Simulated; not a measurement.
# BaS (001) on HfC(001): work function and capacitance

How does BaS (001) on HfC(001) act as a gate dielectric or work-function layer?

Calculated with an electronic-structure code; plane-wave DFT, PBE-D3(BJ), built-in PAW.

## (1) The starting structure

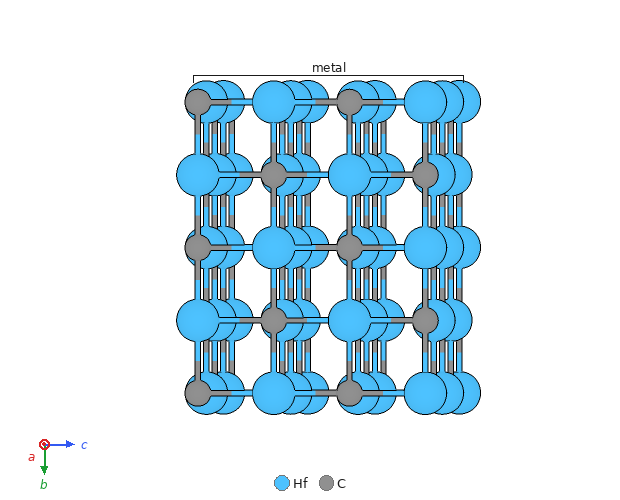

Start, viewed from the side, with the c axis across the page; hafnium blue, carbon grey. 2×2×1 cells are drawn. Some periodic images of atoms are drawn too.

The cell holds 16 atoms: 8 Hf and 8 C. Its edges and angles: a = 4.518 Å, b = 4.518 Å, c = 25.109 Å, α = 90.0°, β = 90.0°, γ = 90.0°. Vacuum lies along c.

## (2) The bare metal

The metal alone, strained to the film's lattice, gives the work function from which the change is counted. The dipole correction removes the false field that a one-sided slab makes across the periodic vacuum, so each face gets a flat vacuum level of its own.

Input file input.yaml:

```yaml
crystal:
  lattice:
    - [4.51841233, 0.0, 0.0]
    - [0.0, 4.51841233, 0.0]
    - [0.0, 0.0, 25.1094325039]
  atoms:
    - { symbol: Hf, position: [0.0, 0.5, 0.3584310398] }
    - { symbol: Hf, position: [0.5, 0.0, 0.3584310398] }
    - { symbol: C, position: [0.0, 0.0, 0.3584310398] }
    - { symbol: C, position: [0.5, 0.5, 0.3584310398] }
    - { symbol: Hf, position: [0.0, 0.0, 0.4528103466] }
    - { symbol: Hf, position: [0.5, 0.5, 0.4528103466] }
    - { symbol: C, position: [0.0, 0.5, 0.4528103466] }
    - { symbol: C, position: [0.5, 0.0, 0.4528103466] }
    - { symbol: Hf, position: [0.0, 0.5, 0.5471896534] }
    - { symbol: Hf, position: [0.5, 0.0, 0.5471896534] }
    - { symbol: C, position: [0.0, 0.0, 0.5471896534] }
    - { symbol: C, position: [0.5, 0.5, 0.5471896534] }
    - { symbol: Hf, position: [0.0, 0.0, 0.6415689602] }
    - { symbol: Hf, position: [0.5, 0.5, 0.6415689602] }
    - { symbol: C, position: [0.0, 0.5, 0.6415689602] }
    - { symbol: C, position: [0.5, 0.0, 0.6415689602] }
kpoints:
  mp_grid: { grid: [8, 8, 1] }
hamiltonian:
  xc: pbe
  dispersion: d3bj
scf:
  occupations: { method: fermi_dirac, width: 0.1 }
  convergence: { dr2_threshold: 1.0e-09 }
efield:
  axis: 3
  dipole_correction: true
  ramp_position: 0.97
  ramp_width: 0.06
relax:
  f_tol: 0.01
  max_steps: 90
  constraints: [{ sites: [0, 1, 2, 3, 4, 5, 6, 7] }]
output:
  write_potential: true
  write_density: true
  volumetric_format: npy
```

Started as:

```console
dft run input.yaml --threads 4 --pin off --max-ram 8192MiB --backend cpu --events-out ev --progress --plain --runs-dir out
```

Numbers of over 12 decimals in the logs are rounded to 6 here.

The log of the run:

```text
Engine: dft, aarch64-unknown-linux-gnu
Pseudopotentials: kind: paw
Pseudopotential: Hf, paw, valence charge 26, recommended cutoff 420 eV (normal), Hf.paw
Pseudopotential: C, paw, valence charge 4, recommended cutoff 420 eV (normal), C.paw
Functional definition: PBE
  parameter kappa = 0.804
  parameter beta = 0.066725
  exchange = pbe_x(kappa = kappa, mu = beta*pi^2/3)
  correlation = pbe_c(beta = beta)
Crystal: 16 atoms, lattice volume = 512.635 Å³
Basis set: ecut = 420 eV, 10043 PW (Γ), exchange–correlation on 64×64×360 points (8 copies of the dense FFT grid, shifted against one another)
Bands: 144, of which v1, the nominal top of the filled ones, is band 120 counted from 1 (119 counted from 0)
Symmetry: 16 space group operations
k-points: 15 of 64
Non-local potential: Hf, projectors of the file, l = 0: 3, l = 1: 2, l = 2: 2, l = 3: 3
Non-local potential: C, projectors of the file, l = 0: 2, l = 1: 2, l = 2: 1
PAW form: soft (Blöchl's): semilocal exchange-correlation on the pseudo side does not see the compensation charge
PAW one-centre angular grid: Hf, 590 points (default); XC on 64 Gauss nodes
PAW one-centre angular grid: C, 110 points (default); XC on 64 Gauss nodes
Initial density: superposition of atomic densities (neutral atoms: chi_scale 0, normalization atom), corrected by the library's trained network
Initial wavefunctions: pseudopotential atomic-orbital guess
Functional: x = pbe(κ = 0.804, μ = 0.219515), c = pbe(β = 0.066725)
SCF iter   1: F=—  HF=-127792.401408 eV  |F-HF|=—  |Δ(HF+E_count)|=         —  Δρ=2.40e-3  dr2=7.19e-2  ethr=1.77e-3  p=-0.000 e·Å  D=-8.78e-14 V/Å  ΔV_dip=0.00 eV  dr2_dipole=4.66e-8  V_vac-E_F(+/−)=3.64/3.64 eV  ⟨swp⟩=6.1  Hψ=7650  notcnv=0  defer=51
efield: sawtooth ramp at fractional position 0.9700 (set: `efield.ramp_position`, or a place that a band, a saddle search or an elastic batch's reference lends), width 0.0600; the density the first Hamiltonian is built on has a dipole p = -0.000 e·Å; the dipole correction subtracts the counter field D = -8.78e-14 V/Å, which shifts the + side's vacuum level by +0.00 eV against the − side's; the planar-averaged density in the ramp window peaks in size at 1.3e-6 e/Å³
preconditioner: auto → LDOS  [metal: Δε(μ)=0.041 eV  Ē_g=16.767 eV  σ=0.100 eV  W_gap=0.10  n_scr=122 (ndim 8)  ℏωp=24.5 eV  f_vac=0.579  D(μ)=2.75/eV (n_scr^D=6)  β→1.0]
SCF iter   2: F=—  HF=-127792.404727 eV  |F-HF|=—  |Δ(HF+E_count)|=   3.32e-3  Δρ=2.38e-3  dr2=7.94e-2  ethr=3.00e-5  p=-0.000 e·Å  D=-1.71e-5 V/Å  ΔV_dip=0.00 eV  dr2_dipole=1.09e-7  V_vac-E_F(+/−)=3.30/3.30 eV  ⟨swp⟩=2.8  Hψ=4680  notcnv=0  defer=161
SCF iter   3: F=—  HF=-127792.392059 eV  |F-HF|=—  |Δ(HF+E_count)|=   1.27e-2  Δρ=5.38e-4  dr2=3.53e-3  ethr=3.00e-5  p=-0.000 e·Å  D=-4.74e-6 V/Å  ΔV_dip=0.00 eV  dr2_dipole=1.23e-8  V_vac-E_F(+/−)=3.44/3.44 eV  ⟨swp⟩=2.0  Hψ=3705  notcnv=0  defer=161
SCF iter   4: F=—  HF=-127792.391186 eV  |F-HF|=—  |Δ(HF+E_count)|=   8.73e-4  Δρ=1.14e-4  dr2=1.12e-4  ethr=1.47e-6  p=-0.000 e·Å  D=-1.51e-6 V/Å  ΔV_dip=0.00 eV  dr2_dipole=1.57e-10  V_vac-E_F(+/−)=3.42/3.42 eV  ⟨swp⟩=2.5  Hψ=3815  notcnv=0  defer=161
SCF iter   5: F=—  HF=-127792.391150 eV  |F-HF|=—  |Δ(HF+E_count)|=   3.55e-5  Δρ=2.78e-5  dr2=5.49e-6  ethr=4.68e-8  p=-0.000 e·Å  D=-2.93e-7 V/Å  ΔV_dip=0.00 eV  dr2_dipole=4.60e-11  V_vac-E_F(+/−)=3.42/3.42 eV  ⟨swp⟩=3.0  Hψ=4068  notcnv=0  defer=161
SCF iter   6: F=—  HF=-127792.391377 eV  |F-HF|=—  |Δ(HF+E_count)|=   2.27e-4  Δρ=8.35e-6  dr2=5.70e-7  ethr=2.29e-9  p=-0.000 e·Å  D=-2.16e-7 V/Å  ΔV_dip=0.00 eV  dr2_dipole=2.29e-11  V_vac-E_F(+/−)=3.42/3.42 eV  ⟨swp⟩=2.3  Hψ=3923  notcnv=0  defer=100
SCF iter   7: F=—  HF=-127792.391377 eV  |F-HF|=—  |Δ(HF+E_count)|=   3.57e-8  Δρ=2.96e-6  dr2=3.05e-8  ethr=2.37e-10  p=-0.000 e·Å  D=-6.11e-8 V/Å  ΔV_dip=0.00 eV  dr2_dipole=9.54e-12  V_vac-E_F(+/−)=3.42/3.42 eV  ⟨swp⟩=2.7  Hψ=3955  notcnv=0  defer=100
SCF iter   8: F=—  HF=-127792.391377 eV  |F-HF|=—  |Δ(HF+E_count)|=   3.49e-8  Δρ=1.26e-6  dr2=4.07e-9  ethr=1.27e-11  p=-0.000 e·Å  D=-4.99e-8 V/Å  ΔV_dip=0.00 eV  dr2_dipole=1.71e-12  V_vac-E_F(+/−)=3.42/3.42 eV  ⟨swp⟩=3.1  Hψ=4508  notcnv=0  defer=100
SCF iter   9: F=—  HF=-127792.391377 eV  |F-HF|=—  |Δ(HF+E_count)|=   1.79e-8  Δρ=4.79e-7  dr2=1.10e-9  ethr=1.00e-12  p=-0.000 e·Å  D=-1.62e-8 V/Å  ΔV_dip=0.00 eV  dr2_dipole=8.47e-14  V_vac-E_F(+/−)=3.42/3.42 eV  ⟨swp⟩=10.3  Hψ=17170  notcnv=0
SCF iter  10: F=-127792.391377 eV  HF=-127792.391377 eV  |F-HF|=2.91e-11  |Δ(HF+E_count)|=   2.07e-9  Δρ=1.35e-7  dr2=4.80e-11  ethr=1.00e-12  p=-0.000 e·Å  D=-7.14e-9 V/Å  ΔV_dip=0.00 eV  dr2_dipole=3.64e-15  V_vac-E_F(+/−)=3.42/3.42 eV  ⟨swp⟩=9.0  Hψ=14498  notcnv=0
SCF 1 converged in 10 iterations: F = -127792.391377 eV  dr2 = 4.80e-11
  greatest PAW one-centre occupation: 0.998 electrons in one spin orbital (limit 2), on the Hf atom at site 5 (counted from 0), in its partial waves of l = 0
relax step   1: F+E_penalty+E_count = -127792.39137745 eV  Δ(F+E_penalty+E_count) = +0.000e0 eV  max|allowed force component| = 1.432e0 eV/Å  Δτ_max = 0.0000 Å  (10 SCF iters, accepted)
Initial density: handed on by an earlier stage of this run
Initial wavefunctions: those handed on with the density
iter 1 solved again at ethr=2.37e-4 eV; its pass at ethr=3.10e-3 eV (dr2=5.69e-1 eV) is discarded
SCF iter   1: F=—  HF=-127792.553709 eV  |F-HF|=—  |Δ(HF+E_count)|=         —  Δρ=8.19e-3  dr2=5.66e-1  ethr=2.37e-4  p=-0.000 e·Å  D=-1.97e-9 V/Å  ΔV_dip=0.00 eV  dr2_dipole=6.40e-2  V_vac-E_F(+/−)=3.53/3.53 eV  ⟨swp⟩=1.9  Hψ=7280  notcnv=0  defer=148
efield: sawtooth ramp at fractional position 0.9700 (set: `efield.ramp_position`, or a place that a band, a saddle search or an elastic batch's reference lends), width 0.0600; the density the first Hamiltonian is built on has a dipole p = -0.000 e·Å; the dipole correction subtracts the counter field D = -1.97e-9 V/Å, which shifts the + side's vacuum level by +0.00 eV against the − side's; the planar-averaged density in the ramp window peaks in size at 7.6e-8 e/Å³
preconditioner: auto → LDOS  [metal: Δε(μ)=0.089 eV  Ē_g=16.886 eV  σ=0.100 eV  W_gap=0.21  n_scr=122 (ndim 8)  ℏωp=24.5 eV  f_vac=0.588  D(μ)=2.79/eV (n_scr^D=6)  β→1.0]
SCF iter   2: F=—  HF=-127792.587592 eV  |F-HF|=—  |Δ(HF+E_count)|=   3.39e-2  Δρ=5.64e-3  dr2=4.72e-1  ethr=2.36e-4  p=-0.050 e·Å  D=-1.76e-2 V/Å  ΔV_dip=0.44 eV  dr2_dipole=5.50e-8  V_vac-E_F(+/−)=3.89/3.45 eV  ⟨swp⟩=3.0  Hψ=4107  notcnv=0  defer=148
[...]
SCF iter   8: F=—  HF=-127792.601861 eV  |F-HF|=—  |Δ(HF+E_count)|=   6.39e-8  Δρ=9.18e-7  dr2=6.42e-9  ethr=1.33e-11  p=-0.044 e·Å  D=-1.56e-2 V/Å  ΔV_dip=0.39 eV  dr2_dipole=2.26e-12  V_vac-E_F(+/−)=3.84/3.45 eV  ⟨swp⟩=2.5  Hψ=3827  notcnv=0  defer=158
SCF iter   9: F=-127792.601861 eV  HF=-127792.601861 eV  |F-HF|=1.37e-9  |Δ(HF+E_count)|=   1.13e-8  Δρ=3.21e-7  dr2=3.34e-10  ethr=1.00e-12  p=-0.044 e·Å  D=-1.56e-2 V/Å  ΔV_dip=0.39 eV  dr2_dipole=1.23e-12  V_vac-E_F(+/−)=3.84/3.45 eV  ⟨swp⟩=7.9  Hψ=17731  notcnv=0
SCF 3 converged in 9 iterations: F = -127792.601861 eV  dr2 = 3.34e-10
relax step   3: F+E_penalty+E_count = -127792.60186100 eV  Δ(F+E_penalty+E_count) = -9.875e-2 eV  max|allowed force component| = 1.777e-2 eV/Å  Δτ_max = 0.0436 Å  (9 SCF iters, accepted)
SCF iter   1: F=—  HF=-127792.601600 eV  |F-HF|=—  |Δ(HF+E_count)|=         —  Δρ=5.45e-5  dr2=4.58e-5  ethr=1.28e-7  p=-0.044 e·Å  D=-1.56e-2 V/Å  ΔV_dip=0.39 eV  dr2_dipole=1.27e-5  V_vac-E_F(+/−)=3.84/3.45 eV  ⟨swp⟩=2.1  Hψ=3011  notcnv=0  defer=157
efield: sawtooth ramp at fractional position 0.9700 (set: `efield.ramp_position`, or a place that a band, a saddle search or an elastic batch's reference lends), width 0.0600; the density the first Hamiltonian is built on has a dipole p = -0.044 e·Å; the dipole correction subtracts the counter field D = -1.56e-2 V/Å, which shifts the + side's vacuum level by +0.39 eV against the − side's; the planar-averaged density in the ramp window peaks in size at 7.4e-8 e/Å³
preconditioner: auto → LDOS  [metal: Δε(μ)=0.107 eV  Ē_g=16.844 eV  σ=0.100 eV  W_gap=0.25  n_scr=122 (ndim 8)  ℏωp=24.5 eV  f_vac=0.585  D(μ)=2.69/eV (n_scr^D=6)  β→1.0]
SCF iter   2: F=—  HF=-127792.601643 eV  |F-HF|=—  |Δ(HF+E_count)|=   4.31e-5  Δρ=4.58e-5  dr2=5.03e-5  ethr=1.91e-8  p=-0.045 e·Å  D=-1.60e-2 V/Å  ΔV_dip=0.40 eV  dr2_dipole=6.61e-6  V_vac-E_F(+/−)=3.86/3.45 eV  ⟨swp⟩=2.9  Hψ=3334  notcnv=0  defer=157
SCF iter   3: F=—  HF=-127792.601636 eV  |F-HF|=—  |Δ(HF+E_count)|=   7.21e-6  Δρ=7.84e-6  dr2=1.05e-6  ethr=1.91e-8  p=-0.045 e·Å  D=-1.58e-2 V/Å  ΔV_dip=0.40 eV  dr2_dipole=5.66e-8  V_vac-E_F(+/−)=3.85/3.45 eV  ⟨swp⟩=2.1  Hψ=3162  notcnv=0  defer=157
SCF iter   4: F=—  HF=-127792.601894 eV  |F-HF|=—  |Δ(HF+E_count)|=   2.58e-4  Δρ=2.26e-6  dr2=1.99e-8  ethr=4.39e-10  p=-0.045 e·Å  D=-1.58e-2 V/Å  ΔV_dip=0.40 eV  dr2_dipole=6.14e-10  V_vac-E_F(+/−)=3.85/3.45 eV  ⟨swp⟩=3.0  Hψ=3844  notcnv=0  defer=157
SCF iter   5: F=—  HF=-127792.601894 eV  |F-HF|=—  |Δ(HF+E_count)|=   4.99e-8  Δρ=6.87e-7  dr2=2.78e-9  ethr=8.29e-12  p=-0.045 e·Å  D=-1.58e-2 V/Å  ΔV_dip=0.40 eV  dr2_dipole=2.28e-10  V_vac-E_F(+/−)=3.85/3.45 eV  ⟨swp⟩=2.9  Hψ=4341  notcnv=0  defer=157
SCF iter   6: F=-127792.601894 eV  HF=-127792.601894 eV  |F-HF|=1.16e-10  |Δ(HF+E_count)|=   5.44e-9  Δρ=1.83e-7  dr2=1.51e-10  ethr=1.00e-12  p=-0.045 e·Å  D=-1.58e-2 V/Å  ΔV_dip=0.40 eV  dr2_dipole=2.91e-12  V_vac-E_F(+/−)=3.85/3.45 eV  ⟨swp⟩=10.4  Hψ=16894  notcnv=0
SCF 4 converged in 6 iterations: F = -127792.601894 eV  dr2 = 1.51e-10
relax step   4: F+E_penalty+E_count = -127792.60189401 eV  Δ(F+E_penalty+E_count) = -3.301e-5 eV  max|allowed force component| = 3.826e-3 eV/Å  Δτ_max = 0.0010 Å  (6 SCF iters, accepted)
NSCF: frozen V_eff on 15 k-points
the band table was solved once a step of the walk had ended and its energy, with any forces and stress, was formed, with the checks that follow a solve (10160 applications of the Hamiltonian). They found nothing against the state; the energy, forces and stress were not computed again (output.eigenvalues in the input reference)
WARN: The output density's exchange-correlation potential varies sharply where the density is thin. Do not read a vacuum level from v_tot or v_xc, or from such a field of the output density. On a cell that repeats whose density bears no net charge and no dipole along the vacuum's axis use v_es (v_loc + v_h of the components); under efield.dipole_correction with no amplitude use v_es + v_field, which holds any externa [...]
SCF converged after 6 iterations
Free energy (F): -127792.601894 eV
Harris-Foulkes:  -127792.601894 eV  (|F-HF|=1.16e-10)
Internal energy: -127792.512782 eV  (E = F + TS)
E sigma→0 (E₀):  -127792.557338 eV
Entropy (-TS):   -0.089112 eV (-5.569 meV/atom)
Fermi energy:    5.685954 eV
Dipole field:    D = -0.015793 V/Å  (p = -0.044741 e·Å, saw-weighted, corrected)
Work function:   Φ+ = 3.8492 eV   Φ− = 3.4526 eV
Levels:          The Fermi level and band energies are counted from a zero that moves with the ramp; work functions are not
--- Per-component energies (eV) ---
  E_band       = -2557.948121
  E_kinetic    = 4106.939922
  E_local      = -475385.225987  (includes V_loc(G=0)·N_el)
  E_nonlocal   = -9732.047197
  E_hartree    = 234875.814605
  E_xc         = -2794.185001
  E_vxc        = -2618.876536  (∫ρ·V_xc dr)
  E_paw        = -56218.234804  (= ΣΔE_a)
  E_vpaw       = 11319.832324  (= ΣTr[D̂ρ^β])
  E_aug_tail   = 0.000041  (compensation charges beyond the density's cutoff)
  E_efield     = 0.000353  (sawtooth field / dipole correction)
  E_vefield    = -0.203332  (∫n·V_field dr)
  E_ewald      = 177358.898969
  E_disp       = -4.473685  (pairwise vdW)
  E_smearing   = -0.089112  (= −TS)
  E_closure    = -0.000000  (closes the sum)
  Σ components = -127792.601894   (vs F -127792.601894, Δ=0.00e0)
--- Forces (eV/Å), atoms counted from 1 ---
  atom   1  Hf     0.00000000     0.00000000     1.44819591
  atom   2  Hf     0.00000000    -0.00000000     1.44819591
  atom   3  C     -0.00000000     0.00000000    -0.60145458
  atom   4  C     -0.00000000     0.00000000    -0.60145458
  atom   5  Hf     0.00000000     0.00000000    -0.18399287
  atom   6  Hf     0.00000000     0.00000000    -0.18399287
  atom   7  C     -0.00000000     0.00000000    -0.66346856
  atom   8  C     -0.00000000    -0.00000000    -0.66346856
  atom   9  Hf     0.00000000     0.00000000    -0.00382628
  atom  10  Hf     0.00000000    -0.00000000    -0.00382628
  atom  11  C      0.00000000     0.00000000     0.00214494
  atom  12  C      0.00000000     0.00000000     0.00214494
  atom  13  Hf     0.00000000    -0.00000000    -0.00088965
  atom  14  Hf    -0.00000000    -0.00000000    -0.00088965
  atom  15  C      0.00000000     0.00000000     0.00329380
  atom  16  C      0.00000000    -0.00000000     0.00329380
  max |Σ_I F_I| component: 5.40e-6 eV/Å
--- Band table (eV; the first three rows and the last of 15) ---
  k-point 0: bands = [... 116 lower, 5.5651, 5.5651, 5.6332, 5.6460, 5.6460, 6.2589, 6.2589, 6.4809, ... 20 higher]
  k-point 1: bands = [... 116 lower, 5.3666, 5.3901, 5.6628, 5.6670, 5.9018, 6.0817, 6.1418, 6.4766, ... 20 higher]
  k-point 2: bands = [... 116 lower, 4.6181, 4.8932, 4.8993, 5.2396, 5.4478, 6.9613, 6.9917, 7.1650, ... 20 higher]
  k-point 14: bands = [... 116 lower, 3.1910, 3.1910, 3.2181, 3.2181, 8.2373, 8.2373, 8.5235, 8.5235, ... 20 higher]
--- Relaxed structure (4 steps of the walk, 4 accepted, 0 SCFs on fresh bases) ---
  F+E_penalty+E_count = -127792.60189401 eV   max|allowed force component| = 3.826e-3 eV/Å
  atoms:
    - { symbol: Hf, position: [0.0, 0.500000, 0.358431] }
    - { symbol: Hf, position: [0.500000, 0.0, 0.358431] }
    - { symbol: C, position: [0.0, 0.0, 0.358431] }
    - { symbol: C, position: [0.500000, 0.500000, 0.358431] }
    - { symbol: Hf, position: [0.0, 0.0, 0.452810] }
    - { symbol: Hf, position: [0.500000, 0.500000, 0.452810] }
    - { symbol: C, position: [0.0, 0.500000, 0.452810] }
    - { symbol: C, position: [0.500000, 0.0, 0.452810] }
    - { symbol: Hf, position: [0, 0.500000, 0.544328] }
    - { symbol: Hf, position: [0.500000, 0, 0.544328] }
    - { symbol: C, position: [0, 0.0, 0.545594] }
    - { symbol: C, position: [0.500000, 0.500000, 0.545594] }
    - { symbol: Hf, position: [0, 0.0, 0.635144] }
    - { symbol: Hf, position: [0.500000, 0.500000, 0.635144] }
    - { symbol: C, position: [0, 0.500000, 0.639207] }
    - { symbol: C, position: [0.500000, 0, 0.639207] }
```

It took 4.3 min on 4 threads of Arm Neoverse N1, shared host; peak memory 2 GiB.

Step by step:

| step | energy less that of the first step (eV) | largest force component (eV/Å) |
| --- | --- | --- |
| 1 | 0.0000 | 1.4324 |
| 2 | -0.1117 | 1.1577 |
| 3 | -0.2105 | 0.0178 |
| 4 | -0.2105 | 0.0038 |

The run keeps the 16 symmetry operations that it works with, so distortions that break them were not tested.

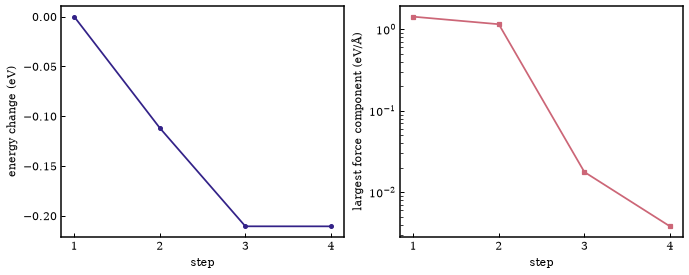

Energy and largest force along the relaxation.

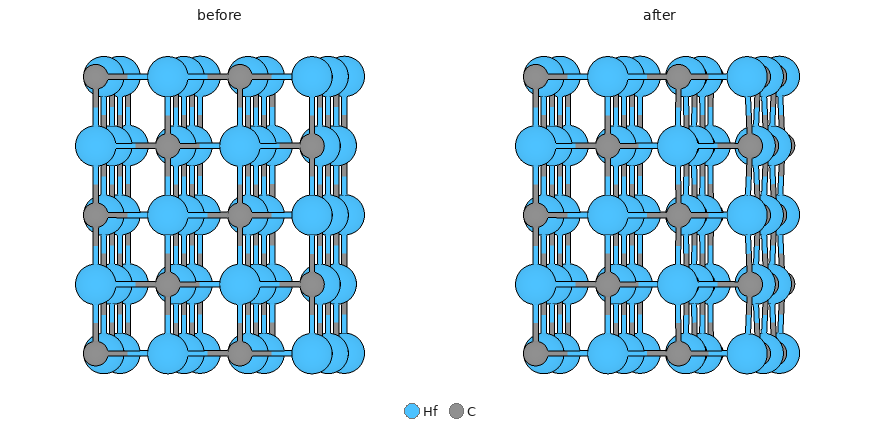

The structure before and after the relaxation, drawn at the same scale.

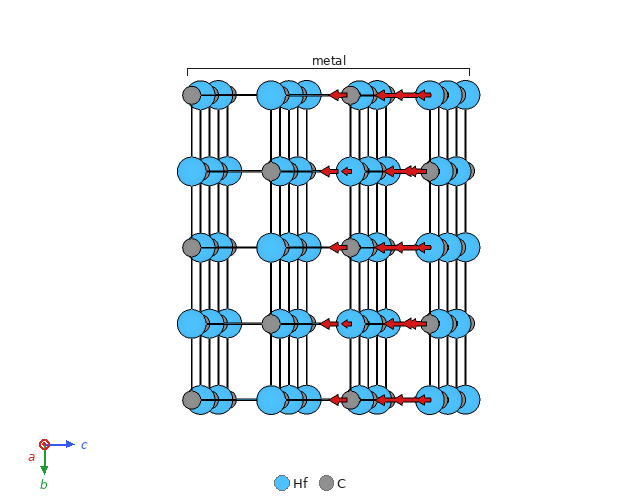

Displacements in the relaxation, exaggerated; the longest in the cell stands for 0.16 Å. 2×2×1 cells are drawn. Some periodic images of atoms are drawn too.

The atoms that moved most (Å):

| atom | dx | dy | dz | length |
| --- | --- | --- | --- | --- |
| Hf13 | 0.000 | 0.000 | -0.161 | 0.161 |
| Hf14 | 0.000 | 0.000 | -0.161 | 0.161 |
| Hf10 | 0.000 | 0.000 | -0.072 | 0.072 |
| Hf9 | 0.000 | 0.000 | -0.072 | 0.072 |
| C16 | 0.000 | 0.000 | -0.059 | 0.059 |
| C15 | 0.000 | 0.000 | -0.059 | 0.059 |
| C11 | 0.000 | 0.000 | -0.040 | 0.040 |
| C12 | 0.000 | 0.000 | -0.040 | 0.040 |

This step gave:

```yaml
energy_at_zero_smearing: -127792.5573 eV
work_function_upper_face: 3.849 eV
work_function_lower_face: 3.453 eV
dipole_along_the_normal: -0.04474 e·Å
step_between_the_vacuum_levels: 0.3965 eV
```

Running mean over 2.37 and then 3.195 Å of the planar mean; the ramp of the sawtooth is left out. Table of electron's electrostatic potential energy less the Fermi level by z:

| z (Å) | electron's electrostatic potential energy less the Fermi level (eV) |
| --- | --- |
| 4 | 3.45 |
| 5 | 3.40 |
| 6 | 2.82 |
| 7 | 0.135 |
| 8 | -3.64 |
| 9 | -7.15 |
| 10 | -8.83 |
| 11 | -9.12 |
| 12 | -9.24 |
| 13 | -9.32 |
| 14 | -9.32 |
| 15 | -8.97 |
| 16 | -7.09 |
| 17 | -3.29 |
| 18 | 0.591 |
| 19 | 3.26 |
| 20 | 3.80 |
| 21 | 3.85 |
| 22 | 3.85 |

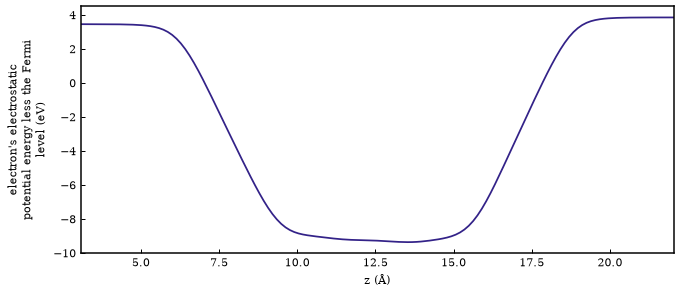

Electron's electrostatic potential energy less the Fermi level, plotted against z.

The relaxation took 4 steps and lowered the energy by 0.21 eV; the largest force on the free atoms ends at 0.0038 eV/Å.

The work function of the upper face is 3.85 eV.

(Part 1 of 5 ends here.)

[Logs are printed without paths, hosts, clocks, repeated set-up lines and the standing remarks that a program may print on its own settings, such as how far it seeks lower states.]

[Hosts, paths, dates, database ids (printed as entryN), source tags and the programs' standing remarks are cut or masked in the printed files.]

[Maps of the electrostatic potential energy from the program leave out the sawtooth potential of an applied field or a dipole correction, so their vacuum need not be flat; planar profiles and work functions include it.]
